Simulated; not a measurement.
## What HgTe (model cell, started as CsCl type) distorts into

Aim: this structure of HgTe (model cell, started as CsCl type) is to be tested for unstable modes, and one is followed downhill.

Calculated with an electronic-structure code; DFT PBEsol, scalar-relativistic, plane waves, PAW.

The structure was built from a prototype and need not be the compound's stable phase.

## 1. The starting structure

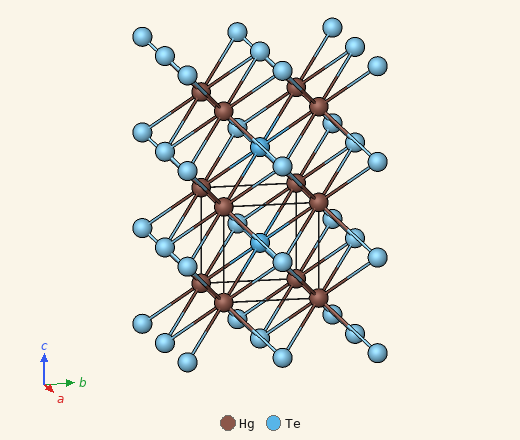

The starting structure, seen slightly off an axis (mercury brown, tellurium blue). 1×1×2 cells are drawn. Some periodic images of atoms are drawn too.

As a file:

```cif
data_structure
_symmetry_space_group_name_H-M 'P 1'
_symmetry_Int_Tables_number 1
_cell_length_a 3.7147
_cell_length_b 3.7147
_cell_length_c 3.7147
_cell_angle_alpha 90.000
_cell_angle_beta 90.000
_cell_angle_gamma 90.000
_cell_volume 51.26
loop_
_atom_site_label
_atom_site_type_symbol
_atom_site_fract_x
_atom_site_fract_y
_atom_site_fract_z
_atom_site_occupancy
Hg1 Hg 0.00000 0.00000 0.00000 1
Te2 Te 0.50000 0.50000 0.50000 1
```

## 2. Phonons on a q mesh

The cell comes from relaxations at this level that are not shown. Stability and thermal properties need the whole zone. Linear response on a 4×4×4 q mesh gives force constants as far as a supercell of that size would.

File input.yaml:

```yaml
crystal:
  lattice:
    - [3.714676907, 0.0, 0.0]
    - [0.0, 3.714676907, 0.0]
    - [0.0, 0.0, 3.714676907]
  atoms:
    - { symbol: Hg, position: [0.0, 0.0, 0.0] }
    - { symbol: Te, position: [0.5, 0.5, 0.5] }
kpoints:
  mp_grid: { grid: [12, 12, 12] }
hamiltonian:
  xc: pbesol
scf:
  occupations: { method: methfessel_paxton, width: 0.15 }
output:
  eigenvalues: true
phonons:
  method: dfpt
  qmesh: [4, 4, 4]
  temperatures: { t_max: 1000, t_step: 50 }
  qpath:
    path:
      - [[0.0, 0.0, 0.0], [0.0, 0.5, 0.0], [0.5, 0.5, 0.0], [0.0, 0.0, 0.0], [0.5, 0.5, 0.5], [0.0, 0.5, 0.0]]
      - [[0.5, 0.5, 0.5], [0.5, 0.5, 0.0]]
    npoints: 10
```

Launch:

```console
dft run input.yaml --threads 4 --pin off --max-ram 7168MiB --backend cpu --events-out ev --progress --plain --runs-dir out
```

Numbers of over 12 decimals in the logs are rounded to 6 here.

What it wrote:

```text
Engine: dft, aarch64-unknown-linux-gnu
Pseudopotentials: kind: paw
Pseudopotential: Hg, paw, valence charge 20, recommended cutoff 420 eV (normal), Hg.paw
Pseudopotential: Te, paw, valence charge 16, recommended cutoff 420 eV (normal), Te.paw
Functional definition: PBEsol
  exchange = pbesol_x
  correlation = pbesol_c
Crystal: 2 atoms, lattice volume = 51.258 Å³
Basis set: ecut = 420 eV, 1021 PW (Γ), exchange–correlation on 50×50×50 points (8 copies of the dense FFT grid, shifted against one another)
Bands: 22, of which v1, the nominal top of the filled ones, is band 18 counted from 1 (17 counted from 0)
Symmetry: 48 space group operations
k-points: 84 of 1728
Non-local potential: Hg, projectors of the file, l = 0: 3, l = 1: 2, l = 2: 2, l = 3: 1
Non-local potential: Te, projectors of the file, l = 0: 2, l = 1: 2, l = 2: 2, l = 3: 2
PAW form: soft (Blöchl's): semilocal exchange-correlation on the pseudo side does not see the compensation charge
PAW frozen core: Hg, regenerated for the run's functional, and the local potential with it (the file was generated under x = pbe(κ = 0.804, μ = 0.219515), c = pbe(β = 0.066725))
PAW frozen core: Te, regenerated for the run's functional, and the local potential with it (the file was generated under x = pbe(κ = 0.804, μ = 0.219515), c = pbe(β = 0.066725))
PAW one-centre angular grid: Hg, 590 points (default); XC on 64 Gauss nodes
PAW one-centre angular grid: Te, 590 points (default); XC on 64 Gauss nodes
Initial density: superposition of atomic densities (neutral atoms: chi_scale 0, normalization atom), corrected by the library's trained network
Initial wavefunctions: pseudopotential atomic-orbital guess
Functional: x = pbesol(κ = 0.804, μ = 0.123457), c = pbesol(β = 0.046)
SCF iter   1: F=—  HF=-20569.127339 eV  |F-HF|=—  |Δ(HF+E_count)|=         —  Δρ=2.81e-3  dr2=3.74e-3  ethr=1.77e-3  ⟨swp⟩=5.7  Hψ=8118  notcnv=0
preconditioner: auto → Kerker (q_TF=auto, 2.572 Å⁻¹)  [metal: Δε(μ)=0.021 eV  Ē_g=10.200 eV  σ=0.150 eV  W_gap=0.12  n_scr=18 (ndim 8)  ℏωp=22.0 eV  f_vac=0.000  D(μ)=1.35/eV (n_scr^D=6)]
SCF iter   2: F=—  HF=-20569.126011 eV  |F-HF|=—  |Δ(HF+E_count)|=   1.33e-3  S|Δr|=    0.00e0  Δρ=1.18e-3  dr2=6.30e-4  ethr=1.04e-5  ⟨swp⟩=2.9  Hψ=4481  notcnv=0
SCF iter   3: F=—  HF=-20569.125852 eV  |F-HF|=—  |Δ(HF+E_count)|=   1.59e-4  S|Δr|=    0.00e0  Δρ=3.63e-4  dr2=3.78e-5  ethr=1.75e-6  ⟨swp⟩=2.5  Hψ=3033  notcnv=0
SCF iter   4: F=—  HF=-20569.125857 eV  |F-HF|=—  |Δ(HF+E_count)|=   4.94e-6  S|Δr|=    0.00e0  Δρ=5.20e-5  dr2=1.05e-6  ethr=1.05e-7  ⟨swp⟩=2.0  Hψ=3253  notcnv=0
SCF iter   5: F=—  HF=-20569.125853 eV  |F-HF|=—  |Δ(HF+E_count)|=   4.26e-6  S|Δr|=    0.00e0  Δρ=2.19e-5  dr2=2.67e-7  ethr=2.91e-9  ⟨swp⟩=2.0  Hψ=2543  notcnv=0
SCF iter   6: F=—  HF=-20569.125853 eV  |F-HF|=—  |Δ(HF+E_count)|=   5.58e-9  S|Δr|=    0.00e0  Δρ=5.50e-6  dr2=1.64e-8  ethr=7.41e-10  ⟨swp⟩=2.0  Hψ=2572  notcnv=0
SCF iter   7: F=—  HF=-20569.125853 eV  |F-HF|=—  |Δ(HF+E_count)|=   2.79e-9  S|Δr|=    0.00e0  Δρ=1.27e-6  dr2=6.98e-10  ethr=4.56e-11  ⟨swp⟩=2.8  Hψ=3456  notcnv=0
SCF iter   8: F=—  HF=-20569.125853 eV  |F-HF|=—  |Δ(HF+E_count)|=  2.91e-11  S|Δr|=    0.00e0  Δρ=2.30e-7  dr2=3.45e-11  ethr=1.94e-12  ⟨swp⟩=2.1  Hψ=2860  notcnv=0
SCF iter   9: F=-20569.125853 eV  HF=-20569.125853 eV  |F-HF|=3.64e-12  |Δ(HF+E_count)|=    0.00e0  S|Δr|=    0.00e0  Δρ=2.72e-8  dr2=4.89e-13  ethr=1.00e-12  ⟨swp⟩=6.2  Hψ=8313  notcnv=0
SCF 1 converged in 9 iterations: F = -20569.125853 eV  dr2 = 4.89e-13
  greatest PAW one-centre occupation: 1.000 electrons in one spin orbital (limit 2), on the Hg atom at site 0 (counted from 0), in its partial waves of l = 0
Initial density: read from a saved state, or passed on in memory by an earlier SCF of this step, an earlier step, the calling program or the single point that the run made first
iter 1 solved again at ethr=1.92e-9 eV; its pass at ethr=3.10e-3 eV (dr2=6.91e-7 eV) is discarded
SCF iter   1: F=—  HF=-20569.125853 eV  |F-HF|=—  |Δ(HF+E_count)|=         —  Δρ=1.32e-7  dr2=7.31e-12  ethr=1.92e-9  ⟨swp⟩=5.2  Hψ=14663  notcnv=0
preconditioner: auto → Kerker (q_TF=auto, 2.572 Å⁻¹)  [metal: Δε(μ)=0.019 eV  Ē_g=10.232 eV  σ=0.150 eV  W_gap=0.11  n_scr=18 (ndim 8)  ℏωp=22.0 eV  f_vac=0.000  D(μ)=1.36/eV (n_scr^D=6)]
SCF iter   2: F=-20569.125853 eV  HF=-20569.125853 eV  |F-HF|=7.28e-12  |Δ(HF+E_count)|=   2.89e-7  S|Δr|=    0.00e0  Δρ=8.28e-8  dr2=2.33e-12  ethr=1.00e-12  ⟨swp⟩=7.2  Hψ=8154  notcnv=0
SCF 2 converged in 2 iterations: F = -20569.125853 eV  dr2 = 2.33e-12
phonons: the bands overlap, so this run is a metal and interpolates without the dipole-dipole term. If the crystal is really an insulator or semiconductor, its LO-TO splitting is missing
NSCF: frozen V_eff on 84 k-points
WARN: eigensolver did not converge (k=1): 1 band(s) unlocked after 20 sweeps at ethr=1.42e-12 eV (storage-precision floor; scheduled 1.00e-12 eV) (lowest unlocked band 21, counted from 0; max residual 1.72e-4 eV among the unlocked bands, 1.72e-4 eV over every band; other slots of this pass that fall short are told together in one closing line; warning suppressed until the next SCF loop or pass starts)
WARN: eigensolver did not converge in 2 slots of this pass, the one above among them; of largest residual over every band (k=1): 1 band(s) unlocked (lowest unlocked band 21, counted from 0; max residual 1.72e-4 eV among the unlocked bands, 1.72e-4 eV over every band); of lowest unlocked band (k=1): band 21
NSCF: frozen V_eff on 196 k-points
DFPT response loops at q = (0, 0, 0) (fractional): preconditioner auto → Kerker (q_TF=auto, 2.572 Å⁻¹) (partly filled bands, converged f_vac=0.000); β = 1.00, the filter's whole step (`scf.mixing.beta` (0.50) is not read by the response loops under this deck's `scf.mixing.preconditioner`; to damp them name `kerker` or `kerker_dos`, under which they read `scf.mixing.beta`, and type it under 1.00, their step now; both keys bind the ground state too); Broyden in place of MSR1
NSCF: frozen V_eff on 1176 k-points
DFPT response loops at q = (0, 0, 0.25) (fractional): mixed as the last ones told, above
NSCF: frozen V_eff on 686 k-points
DFPT response loops at q = (0, 0, -0.5) (fractional): mixed as the last ones told, above
NSCF: frozen V_eff on 2016 k-points
DFPT response loops at q = (0, 0.25, 0.25) (fractional): mixed as the last ones told, above
NSCF: frozen V_eff on 1176 k-points
DFPT response loops at q = (0, 0.25, -0.5) (fractional): mixed as the last ones told, above
NSCF: frozen V_eff on 686 k-points
DFPT response loops at q = (0, -0.5, -0.5) (fractional): mixed as the last ones told, above
NSCF: frozen V_eff on 1872 k-points
DFPT response loops at q = (0.25, 0.25, 0.25) (fractional): mixed as the last ones told, above
NSCF: frozen V_eff on 2016 k-points
DFPT response loops at q = (0.25, 0.25, -0.5) (fractional): mixed as the last ones told, above
NSCF: frozen V_eff on 1176 k-points
DFPT response loops at q = (0.25, -0.5, -0.5) (fractional): mixed as the last ones told, above
NSCF: frozen V_eff on 392 k-points
DFPT response loops at q = (-0.5, -0.5, -0.5) (fractional): mixed as the last ones told, above
SCF converged after 9 iterations
Stability not checked: this state was not tested for a lower state beside it, because cold or Methfessel-Paxton smearing, or corrected tetrahedra, fill the levels in a way that the test cannot read (fill_not_monotonic; see scf.lower_state_search)
Free energy (F): -20569.125853 eV
Harris-Foulkes:  -20569.125853 eV  (|F-HF|=3.64e-12)
Internal energy: -20569.126691 eV  (E = F + TS)
E sigma→0 (E₀):  -20569.126062 eV
Entropy (-TS):   0.000839 eV (0.419 meV/atom)
Fermi energy:    12.775975 eV
--- Per-component energies (eV) ---
  E_band       = -619.293200
  E_kinetic    = 785.279465
  E_local      = -3604.086926  (includes V_loc(G=0)·N_el)
  E_nonlocal   = -231.525324
  E_hartree    = 1810.756538
  E_xc         = -342.488021
  E_vxc        = -366.046677  (∫ρ·V_xc dr)
  E_paw        = -14385.475757  (= ΣΔE_a)
  E_vpaw       = -824.427502  (= ΣTr[D̂ρ^β])
  E_aug_tail   = 0.000705  (compensation charges beyond the density's cutoff)
  E_ewald      = -4602.290839
  E_core_change = 0.703466  (= ΣΔE_core)
  E_smearing   = 0.000839  (= −TS)
  E_closure    = -0.000000  (closes the sum)
  Σ components = -20569.125853   (vs F -20569.125853, Δ=0.00e0)
--- Band table (eV; the first three rows and the last of 84) ---
  k-point 0: bands = [... 14 lower, 6.5572, 10.7277, 11.7775, 11.7775, 11.7775, 18.4281, 18.4281, 22.9161]
  k-point 1: bands = [... 14 lower, 6.5585, 10.0609, 11.8724, 11.8724, 12.2928, 18.4366, 18.7512, 22.4022]
  k-point 2: bands = [... 14 lower, 6.5620, 9.0383, 12.1418, 12.1418, 12.9554, 18.4610, 19.4428, 21.5121]
  k-point 83: bands = [... 14 lower, 6.8403, 11.2522, 11.2522, 11.2522, 11.7147, 13.7642, 13.7642, 13.7642]
--- Phonons (Γ-DFPT): 2 representative perturbations + reference (Σ response iterations 6) ---
  ASR residual: 5.623e-5 → 0.000e0 eV/Å²; symmetrization residual: 2.469e-5 eV/Å²
  ASR residual per site (eV/Å²): 7.87e-6 5.62e-5
  Γ frequencies (cm⁻¹): 0.00 0.00 0.00 63.43 63.43 63.43
--- Phonons (arbitrary-q DFPT): 10 irreducible q on the 4×4×4 mesh ---
  q = [0.0000, 0.0000, 0.0000] (star 1, of the zone-centre solve; hermiticity 4.28e-5, symmetrization 8.55e-11): -0.00 0.00 0.00 63.43 63.43 63.43
  q = [0.0000, 0.0000, 0.2500] (star 6, 4 solved perturbations in 1848 linear systems a pass and spin channel, the states on 588 of 1728 k-point pairs; hermiticity 1.04e-5, symmetrization 1.60e-11): -31.16 -31.16 42.03 42.56 42.56 53.67
  q = [0.0000, 0.0000, -0.5000] (star 3, 4 solved perturbations in 1078 linear systems a pass and spin channel, the states on 343 of 1728 k-point pairs; hermiticity 7.02e-13, symmetrization 2.23e-11): -54.70 -54.70 34.59 34.59 60.02 60.14
  q = [0.0000, 0.2500, 0.2500] (star 12, 4 solved perturbations in 3108 linear systems a pass and spin channel, the states on 1008 of 1728 k-point pairs; hermiticity 4.49e-5, symmetrization 7.55e-13): -49.68 -46.81 -9.74 36.77 54.17 72.54
  q = [0.0000, 0.2500, -0.5000] (star 12, 6 solved perturbations on 588 of 1728 k-point pairs; hermiticity 3.56e-5, symmetrization 3.68e-13): -65.86 -21.64 24.12 35.37 70.77 79.44
  q = [0.0000, -0.5000, -0.5000] (star 3, 4 solved perturbations in 1078 linear systems a pass and spin channel, the states on 343 of 1728 k-point pairs; hermiticity 1.95e-5, symmetrization 1.81e-11): -78.48 23.63 23.63 33.87 90.47 90.47
  q = [0.2500, 0.2500, 0.2500] (star 8, 2 solved perturbations on 936 of 1728 k-point pairs; hermiticity 3.11e-5, symmetrization 1.29e-11): -72.27 -24.99 -24.99 55.18 56.93 56.93
  q = [0.2500, 0.2500, -0.5000] (star 12, 4 solved perturbations in 3108 linear systems a pass and spin channel, the states on 1008 of 1728 k-point pairs; hermiticity 5.49e-5, symmetrization 8.93e-12): -46.63 -28.01 6.72 44.37 63.26 75.70
  q = [0.2500, -0.5000, -0.5000] (star 6, 4 solved perturbations in 1848 linear systems a pass and spin channel, the states on 588 of 1728 k-point pairs; hermiticity 6.02e-5, symmetrization 1.35e-12): -60.93 32.86 32.86 43.26 73.65 73.65
  q = [-0.5000, -0.5000, -0.5000] (star 1, 2 solved perturbations on 196 of 1728 k-point pairs; hermiticity 1.85e-13, symmetrization 1.83e-11): 54.65 54.65 54.65 72.26 72.26 72.26
  sum rule: each row above includes the acoustic sum rule's correction from the zone centre's row sums; it moved no ω² by more than (0.35 cm⁻¹)²
  mesh force constants: q→R imaginary residual 4.98e-18; ASR residual 5.623e-5 → 0.000e0 eV/Å²; symmetrization residual 1.554e-15 eV/Å²
  interpolated dispersion: 62 rows × 6 modes
  density of states and harmonic sums: on the 20×20×20 q-mesh, interpolated from the force constants of a 4×4×4 supercell (no non-analytic term)
  largest difference from the sums on the solved wave vectors: F 9.01e-2 eV, S 1.13e-4 and C_V 2.31e-5 eV/K
  zero-point energy: 0.012412 eV/cell   skipped modes (ω ≤ 0): 523, of them read as no rigid motion or as one in doubt: 520 (1.891e0 modes/cell left out, lowest -78.70 cm⁻¹)   left out of the sums: 3.15e-1 of the cell's modes: C_V's classical limit lies that fraction below 3 k_B per atom; for a crystal, a wire or a layer, F and S can be off by more, and a phonons.interpolated_qmesh denser along its periods is the remedy for the sampling
```

The job ended after 7.7 min (4 threads of Arm Neoverse V2, shared host; peak memory 2.6 GiB; 30 min of CPU time).

Numbers from this step:

```
volume per atom                                         : 25.63 Å³
gap on the k-mesh                                       : 0 eV
sum-rule residual before enforcement                    : 5.62e-5 eV/Å²
lowest frequency on the path                            : -78.70 cm⁻¹
point group                                             : m-3m
highest frequency on the path or at a solved wavevector : 90.5 cm⁻¹
highest optical mode at the zone centre (no LO-TO term) : 63.43 cm⁻¹
lowest optical zone-centre mode                         : 63.43 cm⁻¹
lowest mode on the q mesh (acoustic modes at Γ apart)   : -78.48 cm⁻¹
```

Frequencies (cm⁻¹) solved at each irreducible wavevector; negative means imaginary. Frequencies by wavevector, by row:

| q in reciprocal lattice units | star | mode 1 | mode 2 | mode 3 | mode 4 | mode 5 | mode 6 |
| --- | --- | --- | --- | --- | --- | --- | --- |
| 0 0 0 | 1 | 0 | 0 | 0 | 63.4 | 63.4 | 63.4 |
| 0 0 0.25 | 6 | -31.2 | -31.2 | 42 | 42.6 | 42.6 | 53.7 |
| 0 0 -0.5 | 3 | -54.7 | -54.7 | 34.6 | 34.6 | 60 | 60.1 |
| 0 0.25 0.25 | 12 | -49.7 | -46.8 | -9.7 | 36.8 | 54.2 | 72.5 |
| 0 0.25 -0.5 | 12 | -65.9 | -21.6 | 24.1 | 35.4 | 70.8 | 79.4 |
| 0 -0.5 -0.5 | 3 | -78.5 | 23.6 | 23.6 | 33.9 | 90.5 | 90.5 |
| 0.25 0.25 0.25 | 8 | -72.3 | -25 | -25 | 55.2 | 56.9 | 56.9 |
| 0.25 0.25 -0.5 | 12 | -46.6 | -28 | 6.7 | 44.4 | 63.3 | 75.7 |
| 0.25 -0.5 -0.5 | 6 | -60.9 | 32.9 | 32.9 | 43.3 | 73.7 | 73.7 |
| -0.5 -0.5 -0.5 | 1 | 54.6 | 54.6 | 54.6 | 72.3 | 72.3 | 72.3 |

Interpolated from a 4×4×4 q mesh. The phonon branches at the labelled points (cm⁻¹):

| point | branch 1 | branch 2 | branch 3 | branch 4 | branch 5 | branch 6 |
| --- | --- | --- | --- | --- | --- | --- |
| Γ | 0 | 0 | 0 | 63 | 63 | 63 |
| X | -55 | -55 | 35 | 35 | 60 | 60 |
| M | -78 | 24 | 24 | 34 | 90 | 90 |
| Γ | 0 | 0 | 0 | 63 | 63 | 63 |
| R | 55 | 55 | 55 | 72 | 72 | 72 |
| X | -55 | -55 | 35 | 35 | 60 | 60 |
| jump to R | 55 | 55 | 55 | 72 | 72 | 72 |
| M | -78 | 24 | 24 | 34 | 90 | 90 |

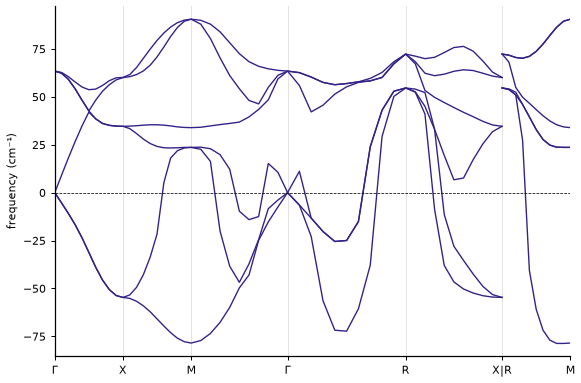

Phonon branches along the path.

Symmetry leaves 10 wavevectors to solve. The lowest mode among them, the acoustic zeros apart, lies at q = (0, -0.5, -0.5) and is imaginary, 78.5i cm⁻¹, so the energy falls along it.

## 3. The mode frozen in, largest atomic shift 0 Å

The mode followed lies at q = (0, -0.5, -0.5) with frequency 78.5i cm⁻¹, the softest among the wavevectors solved. At small amplitude the distorted cell has space group no. 129 by a symmetry search on the positions. The undistorted cell that holds it gives the zero of energy on the same k mesh.

System of this step: HgTe (model cell, started as CsCl type). It takes space group Pm-3m (No. 221, cubic). The conventional cell has a = 3.715 Å, b = 3.715 Å, c = 3.715 Å, α = 90.00°, β = 90.00°, γ = 90.00°. Nearest to Hg lie 8 Te at 3.22 Å. Nearest to Te lie 8 Hg at 3.22 Å. Farther neighbours and most contacts between anions are not listed.

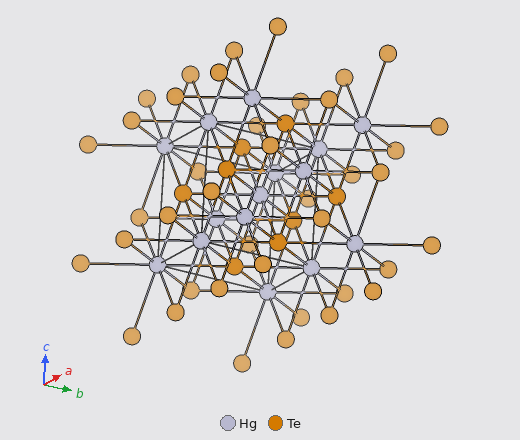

The cell of this step (mercury light grey, tellurium orange). 2×1×1 cells are drawn. Some periodic images of atoms are drawn too.

File input.yaml:

```yaml
crystal:
  lattice:
    - [-3.714676907, 0.0, 0.0]
    - [0.0, -3.714676907, -3.714676907]
    - [0.0, -3.714676907, 3.714676907]
  atoms:
    - { symbol: Hg, position: [0.0, 0.5, 0.5] }
    - { symbol: Hg, position: [0.0, 0.0, 0.0] }
    - { symbol: Te, position: [0.5, 0.0, 0.5] }
    - { symbol: Te, position: [0.5, 0.5, 0.0] }
kpoints:
  mp_grid: { grid: [10, 8, 8] }
hamiltonian:
  xc: pbesol
scf:
  occupations: { method: methfessel_paxton, width: 0.15 }
output:
  forces: true
  stress: true
  eigenvalues: true
```

What it wrote:

```text
[...]
Crystal: 4 atoms, lattice volume = 102.516 Å³
Basis set: ecut = 420 eV, 2045 PW (Γ), exchange–correlation on 50×72×72 points (8 copies of the dense FFT grid, shifted against one another)
Bands: 44, of which v1, the nominal top of the filled ones, is band 36 counted from 1 (35 counted from 0)
Symmetry: 32 space group operations
[...]
k-points: 90 of 640
[...]
k-point 0: bands = [... 32 lower, 9.8393, 10.7311, 11.7633, 11.7659, 11.7659, 13.4621, 18.4223, 18.4256, ... 4 higher]
  k-point 1: bands = [... 32 lower, 10.0767, 10.4590, 11.5844, 11.8693, 12.5369, 13.4658, 18.5249, 18.7030, ... 4 higher]
  k-point 2: bands = [... 32 lower, 9.2731, 11.1205, 11.7568, 12.1610, 13.4370, 13.6494, 18.1978, 18.8049, ... 4 higher]
  k-point 89: bands = [... 32 lower, 8.3241, 8.3241, 9.8389, 9.8389, 13.4662, 13.4662, 19.5804, 19.5804, ... 4 higher]
[key lines of the parts left out:]
SCF converged after 6 iterations
Free energy (F): -41138.271395 eV
Fermi energy:    12.759120 eV
P = ⅓ Tr σ = -0.0646 GPa (-0.646 kbar)
```

Run time: 4.2 s. Hardware: 4 threads; peak memory 0.58 GiB.

This step gave:

| Property | Result |
| --- | --- |
| pressure | -0.06460 GPa |
| energy from the undistorted cell | 0 meV/atom |

The run ends at a pressure of -0.06 GPa.

## 4. The mode frozen in, largest atomic shift 0.6 Å

The atoms are moved along the unstable eigenvector, the largest shift by 0.6 Å, with the cell fixed.

input.yaml, the sections that differ from step 3:

```yaml
crystal:
  lattice:
    - [-3.714676907, 0.0, 0.0]
    - [0.0, -3.714676907, -3.714676907]
    - [0.0, -3.714676907, 3.714676907]
  atoms:
    - { symbol: Hg, position: [0.0, 0.5, 0.5] }
    - { symbol: Hg, position: [0.0, 0.0, 0.0] }
    - { symbol: Te, position: [0.3384785501, 0.0, 0.5] }
    - { symbol: Te, position: [0.6615214499, 0.5, 0.0] }
# kpoints, hamiltonian, scf, output: as in step 3
```

What it wrote:

```text
[...]
Crystal: 4 atoms, lattice volume = 102.516 Å³
Basis set: ecut = 420 eV, 2045 PW (Γ), exchange–correlation on 50×72×72 points (8 copies of the dense FFT grid, shifted against one another)
Bands: 44, of which v1, the nominal top of the filled ones, is band 36 counted from 1 (35 counted from 0)
Symmetry: 16 space group operations
[...]
k-points: 90 of 640
[...]
k-point 0: bands = [... 32 lower, 9.5333, 10.7614, 11.7024, 11.7024, 13.1450, 13.6154, 17.3764, 18.7737, ... 4 higher]
  k-point 1: bands = [... 32 lower, 10.1051, 10.3270, 11.5528, 12.2607, 13.1606, 13.8925, 17.3025, 18.9530, ... 4 higher]
  k-point 2: bands = [... 32 lower, 9.2802, 11.1546, 11.7306, 12.6955, 13.1979, 14.7765, 17.2216, 18.6769, ... 4 higher]
  k-point 89: bands = [... 32 lower, 8.7649, 8.7649, 9.1188, 9.1188, 15.1725, 15.1725, 18.9789, 18.9789, ... 4 higher]
[key lines of the parts left out:]
SCF converged after 6 iterations
Free energy (F): -41138.762606 eV
Fermi energy:    12.815035 eV
P = ⅓ Tr σ = 3.2258 GPa (32.258 kbar)
```

Run time: 4.4 s. Hardware: 4 threads; peak memory 0.58 GiB; 17 s of CPU time.

Numbers from this step:

```yaml
pressure: 3.226 GPa
energy_from_the_undistorted_cell: -122.8 meV/atom
```

The energy, extrapolated to zero smearing, is -122.79 meV/atom against the undistorted cell.

The run ends at a pressure of 3.23 GPa, with forces up to 0.10 eV/Å.

(Continued in part 2 of 3.)

[Logs are printed without paths, hosts, clocks, repeated set-up lines and the standing remarks that a program may print on its own settings, such as how far it seeks lower states.]

[Hosts, paths, dates, database ids (printed as entryN), source tags and the programs' standing remarks are cut or masked in the printed files.]
